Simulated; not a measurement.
# Geometry relaxation, with input and output: Ga₄As₄H (part 1 of 3)

The run: geometry relaxation of Ga₄As₄H (slab, 9 atoms in the cell). Method and program: DFT PBE+D3(BJ), scalar-relativistic, plane waves, PAW, PAW set soft_1, spin-polarised.

The input holds or restrains some coordinates. Forces given for the steps count only the free coordinates. Figures and captions count atoms from 1; the log counts them from 0 in places.

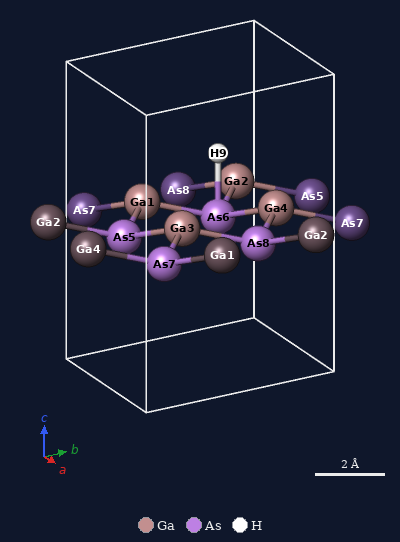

Fig. 1: The structure as given in the input (ball-and-stick view of the cell of the calculation, with the vacuum cut short, seen slightly off an axis; neighbours outside the cell are drawn fainter; atoms are numbered from 1 in the order of the input). An atom can appear more than once, as a periodic image. Near neighbours in the periodic cell (some may lie outside the picture): Ga has 3 As at 2.40 Å; As has 3 Ga at 2.40 Å; As has 3 Ga at 2.40 Å and 1 H at 1.90 Å; H has 1 As at 1.90 Å.

Results in brief

| quantity | value |
| --- | --- |
| outcome | converged under the restraints of the input |
| electrons treated | 113 |
| free energy | −34571.6767 eV |
| work function, top face | 3.11 eV |
| work function, bottom face | 3.65 eV |
| Fermi energy | −0.840 eV |
| gap on the k-point mesh | none (metallic) |
| net moment of the cell | 0.57 μB |
| integrated absolute moment | 0.62 μB |
| final volume | 902.47 Å³ |
| work function (upper face) | 3.11 eV |
| largest force (length of the vector) at the end, held atoms and coordinates included | 1.198 eV/Å |
| hardware | 2 threads of Arm Neoverse V2, 24 GiB of memory available, shared host |
| wall time | 13 min (CPU time 27 min) |
| peak memory | 1.6 GiB |

The electronic state found may not be the lowest one. Notes on the run: the magnetisation did not meet its threshold; a screening estimate came out negative during mixing; the exchange-correlation potential is rough where the density is thin.

Input file
```yaml
crystal:
  lattice:
    - [8.0483014919, 0.0, 0.0]
    - [-4.0241507459, 6.9700335493, 0.0]
    - [0.0, 0.0, 16.0876032402]
  atoms:
    - { symbol: Ga, position: [0.1666666667, 0.3333333333, 0.2851638726] }
    - { symbol: Ga, position: [0.1666666667, 0.8333333333, 0.2851638726] }
    - { symbol: Ga, position: [0.6666666667, 0.3333333333, 0.2851638726] }
    - { symbol: Ga, position: [0.6666666667, 0.8333333333, 0.2851638726] }
    - { symbol: As, position: [0.3333333333, 0.1666666667, 0.248638653] }
    - { symbol: As, position: [0.3333333333, 0.6666666667, 0.248638653] }
    - { symbol: As, position: [0.8333333333, 0.1666666667, 0.248638653] }
    - { symbol: As, position: [0.8333333333, 0.6666666667, 0.248638653] }
    - { symbol: H, position: [0.3333333333, 0.6666666667, 0.3664402967], spin: 1.0 }
basis:
  ecutwfc: 420
kpoints:
  mp_grid: { grid: [6, 6, 1] }
hamiltonian:
  xc: pbe
  pseudopotentials: { kind: paw, paw: { folder: soft_1 } }
  dispersion: d3bj
scf:
  occupations: { method: gaussian, width: 0.05 }
output:
  forces: true
  eigenvalues: true
  populations: true
  write_density: true
  write_potential: true
  elf: true
  volumetric_format: npy
magnetization:
  spin_polarized: true
relax:
  adjacent_minimum: "off"
  f_tol: 0.025
  max_steps: 16
  constraints: [{ sites: [0, 1, 2, 3, 4, 5, 6, 7] }, { sites: [8], fix: xy }]
efield:
  axis: 3
  dipole_correction: true
  ramp_width: 0.04
```

Launched with:
```bash
dft run input.yaml --threads 2 --pin off --max-ram 6144MiB --backend cpu --events-out ev --progress --plain --runs-dir out
```

Output
```
Engine: dft, aarch64-unknown-linux-gnu
Pseudopotentials: kind: paw
Pseudopotential: Ga, paw, valence charge 13, recommended cutoff 420 eV (normal), [file]
Pseudopotential: As, paw, valence charge 15, recommended cutoff 420 eV (normal), [file]
Pseudopotential: H, paw, valence charge 1, recommended cutoff 420 eV (normal), [file]
Functional definition: PBE
  parameter kappa = 0.804
  parameter beta = 0.06672455060314922
  exchange = pbe_x(kappa = kappa, mu = beta*pi^2/3)
  correlation = pbe_c(beta = beta)
Crystal: 9 atoms, lattice volume = 902.465 Å³
Basis set: ecut = 420 eV, 17639 PW (Γ), exchange–correlation on 108×108×216 points (8 copies of the dense FFT grid, shifted against one another)
Bands: 69, of which v1, the nominal top of the filled ones, is band 57 counted from 1 (56 counted from 0)
Symmetry: 6 space group operations
k-points: 7 of 36 (time reversal used)
Non-local potential: Ga, projectors of the file, l = 0: 2, l = 1: 2, l = 2: 3, l = 3: 1
Non-local potential: As, projectors of the file, l = 0: 2, l = 1: 2, l = 2: 3, l = 3: 1
Non-local potential: H, projectors of the file, l = 0: 2, l = 1: 1
PAW form: soft (Blöchl's): semilocal exchange-correlation on the pseudo side does not see the compensation charge
PAW one-centre angular grid: Ga, 590 points (default); XC on 64 Gauss nodes
PAW one-centre angular grid: As, 590 points (default); XC on 64 Gauss nodes
PAW one-centre angular grid: H, 110 points (default); XC on 64 Gauss nodes
Initial density: superposition of atomic densities (neutral atoms: chi_scale 0, normalization atom)
Starting moments: Σ|m| = 1 μB on 1 of 9 sites
Initial wavefunctions: pseudopotential atomic-orbital guess
Functional: x = pbe(κ = 0.804, μ = 0.2195149727645171), c = pbe(β = 0.06672455060314922)
SCF iter   1: F=—  HF=-34571.934935 eV  |F-HF|=—  |Δ(HF+E_count)|=         —  Δρ=9.69e-3 (↑8.65e-3 ↓9.69e-3)  dr2=4.69e0  dr2_m=7.20e-2  M=0.577 μB ∫|m|=0.768 μB  β_m=0.30  ethr=3.10e-3  p=0.000 e·Å  D=3.77e-6 V/Å  ΔV_dip=-0.00 eV  dr2_dipole=1.47e-1  V_vac-E_F(+/−)=4.63/4.63 eV  ⟨swp⟩=8.1  Hψ=4049  notcnv=0  defer=2
efield: sawtooth ramp at fractional position 0.7875 (placed from the atoms, in the widest stretch of the axis that holds none; the zero of the levels goes with the place), width 0.0400; the density the first Hamiltonian is built on has a dipole p = 0.000 e·Å; the dipole correction subtracts the counter field D = 3.77e-6 V/Å, which shifts the + side's vacuum level by -0.00 eV against the − side's; the planar-averaged density in the ramp window peaks in size at 4.6e-6 e/Å³
preconditioner: auto → LDOS  [metal: Δε(μ)=0.014 eV  Ē_g=13.493 eV  σ=0.050 eV  W_gap=0.16  n_scr=110 (ndim 8)  ℏωp=10.6 eV  f_vac=0.698  D(μ)=4.21/eV (n_scr^D=10)]
spin=Collinear: LDOS preconditioning applied to the charge; magnetization (m = ρ↑ − ρ↓) channel mixes plain (no charge-response kernel on spin).
SCF iter   2: F=—  HF=-34571.352034 eV  |F-HF|=—  |Δ(HF+E_count)|=   5.83e-1  Δρ=7.13e-3 (↑5.80e-3 ↓7.13e-3)  dr2=1.79e0  dr2_m=5.40e-2  M=0.569 μB ∫|m|=0.717 μB  β_m=0.30  ethr=3.10e-3  p=0.103 e·Å  D=2.06e-2 V/Å  ΔV_dip=-0.33 eV  dr2_dipole=2.43e-2  V_vac-E_F(+/−)=4.14/4.47 eV  ⟨swp⟩=2.6  Hψ=1279  notcnv=0  defer=81  κ⁻¹=1.0e0(r=1)
SCF iter   3: F=—  HF=-34571.069249 eV  |F-HF|=—  |Δ(HF+E_count)|=   2.83e-1  Δρ=4.10e-3 (↑2.31e-3 ↓4.10e-3)  dr2=2.27e-1  dr2_m=3.93e-2  M=0.603 μB ∫|m|=0.715 μB  β_m=0.30  ethr=1.59e-3  p=0.216 e·Å  D=4.32e-2 V/Å  ΔV_dip=-0.70 eV  dr2_dipole=6.50e-3  V_vac-E_F(+/−)=3.49/4.18 eV  ⟨swp⟩=3.0  Hψ=1252  notcnv=0  defer=81  κ⁻¹=1.5e-2(r=2)
SCF iter   4: F=—  HF=-34571.129156 eV  |F-HF|=—  |Δ(HF+E_count)|=   5.99e-2  Δρ=2.97e-3 (↑1.05e-3 ↓2.97e-3)  dr2=9.84e-2  dr2_m=2.50e-2  M=0.606 μB ∫|m|=0.704 μB  β_m=0.30  ethr=2.01e-4  p=0.201 e·Å  D=4.03e-2 V/Å  ΔV_dip=-0.65 eV  dr2_dipole=2.28e-3  V_vac-E_F(+/−)=3.32/3.97 eV  ⟨swp⟩=3.1  Hψ=1360  notcnv=0  defer=88  κ⁻¹=2.1e-3(r=3)
SCF iter   5: F=—  HF=-34571.168260 eV  |F-HF|=—  |Δ(HF+E_count)|=   3.91e-2  Δρ=2.66e-3 (↑8.54e-4 ↓2.66e-3)  dr2=1.09e-1  dr2_m=1.54e-2  M=0.597 μB ∫|m|=0.688 μB  β_m=0.30  ethr=8.71e-5  p=0.201 e·Å  D=4.03e-2 V/Å  ΔV_dip=-0.65 eV  dr2_dipole=3.10e-3  V_vac-E_F(+/−)=3.30/3.95 eV  ⟨swp⟩=2.4  Hψ=1062  notcnv=0  defer=85  κ⁻¹=2.9e-4(r=4)
SCF iter   6: F=—  HF=-34571.192726 eV  |F-HF|=—  |Δ(HF+E_count)|=   2.45e-2  Δρ=2.40e-3 (↑8.06e-4 ↓2.40e-3)  dr2=1.15e-1  dr2_m=9.72e-3  M=0.587 μB ∫|m|=0.673 μB  β_m=0.30  ethr=8.71e-5  p=0.204 e·Å  D=4.09e-2 V/Å  ΔV_dip=-0.66 eV  dr2_dipole=4.70e-3  V_vac-E_F(+/−)=3.27/3.93 eV  ⟨swp⟩=1.8  Hψ=1012  notcnv=0  defer=85  κ⁻¹=2.9e-5(r=5)
SCF iter   7: F=—  HF=-34571.228083 eV  |F-HF|=—  |Δ(HF+E_count)|=   3.54e-2  Δρ=2.30e-3 (↑1.08e-3 ↓2.30e-3)  dr2=1.64e-1  dr2_m=8.09e-3  M=0.564 μB ∫|m|=0.649 μB  β_m=1.20  ethr=8.71e-5  p=0.217 e·Å  D=4.36e-2 V/Å  ΔV_dip=-0.70 eV  dr2_dipole=1.21e-2  V_vac-E_F(+/−)=3.11/3.81 eV  ⟨swp⟩=2.0  Hψ=1151  notcnv=0  defer=85
Mixer restart at iter 7: flushing history
spin-set hold released at iteration 7 (site moments contracting): the magnetisation degrees of freedom join the quasi-Newton model from the next iteration; the mixer history was flushed
SCF iter   8: F=—  HF=-34571.242762 eV  |F-HF|=—  |Δ(HF+E_count)|=   1.47e-2  Δρ=1.58e-3 (↑1.06e-3 ↓1.58e-3)  dr2=1.41e-1  dr2_m=1.63e-3  M=0.553 μB ∫|m|=0.634 μB  β_m=0.54  ethr=8.71e-5  p=0.213 e·Å  D=4.27e-2 V/Å  ΔV_dip=-0.69 eV  dr2_dipole=1.12e-2  V_vac-E_F(+/−)=3.10/3.79 eV  ⟨swp⟩=2.5  Hψ=1164  notcnv=0  defer=83
density mixer auto → msr1: a metal under ldos (density of states about μ 0.67 of a free-electron gas's, 110 screened modes)
SCF iter   9: F=—  HF=-34571.229059 eV  |F-HF|=—  |Δ(HF+E_count)|=   1.37e-2  Δρ=8.42e-4 (↑8.42e-4 ↓6.23e-4)  dr2=5.44e-2  dr2_m=9.19e-4  M=0.546 μB ∫|m|=0.622 μB  β_m=0.77  ethr=8.71e-5  p=0.197 e·Å  D=3.95e-2 V/Å  ΔV_dip=-0.64 eV  dr2_dipole=5.02e-3  V_vac-E_F(+/−)=3.10/3.74 eV  ⟨swp⟩=2.6  Hψ=1354  notcnv=0  defer=77
SCF iter  10: F=—  HF=-34571.225002 eV  |F-HF|=—  |Δ(HF+E_count)|=   4.06e-3  Δρ=3.85e-4 (↑3.85e-4 ↓2.85e-4)  dr2=5.55e-3  dr2_m=2.08e-4  M=0.550 μB ∫|m|=0.620 μB  β_m=0.66  ethr=4.82e-5  p=0.171 e·Å  D=3.43e-2 V/Å  ΔV_dip=-0.55 eV  dr2_dipole=5.76e-4  V_vac-E_F(+/−)=3.14/3.69 eV  ⟨swp⟩=2.0  Hψ=1166  notcnv=0  defer=77
SCF iter  11: F=—  HF=-34571.224025 eV  |F-HF|=—  |Δ(HF+E_count)|=   9.77e-4  Δρ=2.31e-4 (↑2.31e-4 ↓1.25e-4)  dr2=1.84e-3  dr2_m=7.00e-5  M=0.551 μB ∫|m|=0.621 μB  β_m=0.80  ethr=4.91e-6  p=0.165 e·Å  D=3.31e-2 V/Å  ΔV_dip=-0.53 eV  dr2_dipole=2.07e-4  V_vac-E_F(+/−)=3.14/3.67 eV  ⟨swp⟩=2.1  Hψ=1448  notcnv=0  defer=77
SCF iter  12: F=—  HF=-34571.224148 eV  |F-HF|=—  |Δ(HF+E_count)|=   1.23e-4  Δρ=1.61e-4 (↑1.61e-4 ↓5.97e-5)  dr2=7.76e-4  dr2_m=3.57e-5  M=0.546 μB ∫|m|=0.616 μB  β_m=0.90  ethr=1.63e-6  p=0.157 e·Å  D=3.15e-2 V/Å  ΔV_dip=-0.51 eV  dr2_dipole=1.50e-5  V_vac-E_F(+/−)=3.15/3.66 eV  ⟨swp⟩=2.0  Hψ=1053  notcnv=0  defer=77
SCF iter  13: F=—  HF=-34571.224216 eV  |F-HF|=—  |Δ(HF+E_count)|=   6.79e-5  Δρ=1.05e-4 (↑1.05e-4 ↓7.36e-5)  dr2=4.99e-4  dr2_m=3.73e-6  M=0.540 μB ∫|m|=0.609 μB  β_m=0.80  ethr=6.87e-7  p=0.155 e·Å  D=3.11e-2 V/Å  ΔV_dip=-0.50 eV  dr2_dipole=7.56e-6  V_vac-E_F(+/−)=3.15/3.65 eV  ⟨swp⟩=2.9  Hψ=1745  notcnv=0  defer=77
SCF iter  14: F=—  HF=-34571.224130 eV  |F-HF|=—  |Δ(HF+E_count)|=   8.54e-5  Δρ=5.05e-5 (↑4.92e-5 ↓5.05e-5)  dr2=1.44e-4  dr2_m=1.75e-6  M=0.534 μB ∫|m|=0.603 μB  β_m=0.81  ethr=4.42e-7  p=0.154 e·Å  D=3.08e-2 V/Å  ΔV_dip=-0.50 eV  dr2_dipole=1.88e-6  V_vac-E_F(+/−)=3.15/3.65 eV  ⟨swp⟩=3.0  Hψ=1735  notcnv=0  defer=77
SCF iter  15: F=—  HF=-34571.224148 eV  |F-HF|=—  |Δ(HF+E_count)|=   1.78e-5  Δρ=1.83e-5 (↑1.83e-5 ↓1.12e-5)  dr2=4.36e-6  dr2_m=1.46e-6  M=0.530 μB ∫|m|=0.598 μB  β_m=0.86  ethr=1.38e-8  p=0.153 e·Å  D=3.06e-2 V/Å  ΔV_dip=-0.49 eV  dr2_dipole=2.97e-7  V_vac-E_F(+/−)=3.15/3.65 eV  ⟨swp⟩=19.9  Hψ=8660  notcnv=0
SCF iter  16: F=—  HF=-34571.224158 eV  |F-HF|=—  |Δ(HF+E_count)|=   9.57e-6  Δρ=6.68e-6 (↑6.68e-6 ↓4.27e-6)  dr2=6.03e-7  dr2_m=1.99e-7  M=0.531 μB ∫|m|=0.599 μB  β_m=0.89  ethr=3.86e-9  p=0.153 e·Å  D=3.08e-2 V/Å  ΔV_dip=-0.49 eV  dr2_dipole=6.75e-9  V_vac-E_F(+/−)=3.15/3.65 eV  ⟨swp⟩=15.4  Hψ=8739  notcnv=0
SCF iter  17: F=-34571.224159 eV  HF=-34571.224159 eV  |F-HF|=5.18e-8  |Δ(HF+E_count)|=   1.39e-6  Δρ=2.06e-6 (↑2.06e-6 ↓1.27e-6)  dr2=1.56e-7  dr2_m=1.26e-8  M=0.532 μB ∫|m|=0.599 μB  ethr=5.34e-10  p=0.153 e·Å  D=3.08e-2 V/Å  ΔV_dip=-0.49 eV  dr2_dipole=1.34e-9  V_vac-E_F(+/−)=3.15/3.65 eV  ⟨swp⟩=13.4  Hψ=7585  notcnv=0
SCF 1 converged in 17 iterations: F = -34571.224159 eV  dr2 = 1.56e-7
  greatest PAW one-centre occupation: 0.999 electrons in one spin orbital (limit 2), on the As atom at site 5 (counted from 0), in its partial waves of l = 2
relax step   1: F+E_penalty+E_count = -34571.22415907 eV  Δ(F+E_penalty+E_count) = +0.000e0 eV  max|allowed force component| = 1.586e0 eV/Å  Δτ_max = 0.0000 Å  (17 SCF iters, dr2 threshold 1.56e-5 eV, accepted)
Initial density: handed on by an earlier stage of this run
Starting moments: Σ|m| = 1 μB on 1 of 9 sites; this step starts from the density that it was given
Initial wavefunctions: those handed on with the density
iter 1 solved again at ethr=7.16e-5 eV; its pass at ethr=3.10e-3 eV (dr2=8.09e-2 eV) is discarded
```
